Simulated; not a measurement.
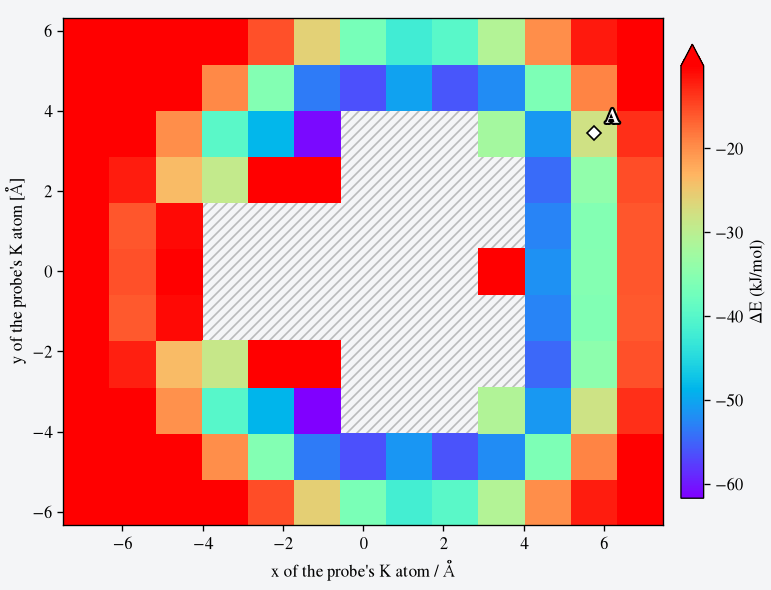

CH₄Cl₂SSn (SMILES C[S][SnH]([Cl])[Cl]) with the probe K+. The probe is moved over the molecule's main plane. First axis: x of the probe's K atom. Second axis: y of the probe's K atom. Nothing is relaxed (molecule and probe rigid). The scan uses a 13 × 11 grid. At 34 points there is no value (left out of the scan, as a rule where atoms come close). All energies are given in kJ/mol relative to molecule and probe far apart, each relaxed in its own basis (no counterpoise correction). Energies and slopes of some neighbouring points disagree (a jump in structure or state, or too coarse a mesh). Computed with RKS PBE0-D4/def2-SVP.

The picture shows one coloured cell a grid point, one colour for all values above the top of the scale, hatched blanks where no value was computed, the point A.

### Is A at rest? If not, where is it pushed?

A, at x of the probe's K atom = 5.75 Å, y of the probe's K atom = 3.45 Å, is not a stationary point. The computed force is 0.21 eV/Å in the plane, pointing left in the picture (components −0.19 and −0.08 eV/Å).

The run behind this (10 atoms in its input) took 25 min of wall time on one thread of Arm Neoverse V2. Launch command: `dft run input.yaml --threads 1 --pin off --max-ram 2560MiB --backend cpu --events-out ev --progress --plain --runs-dir out`. The host was shared, and the program was a development build.
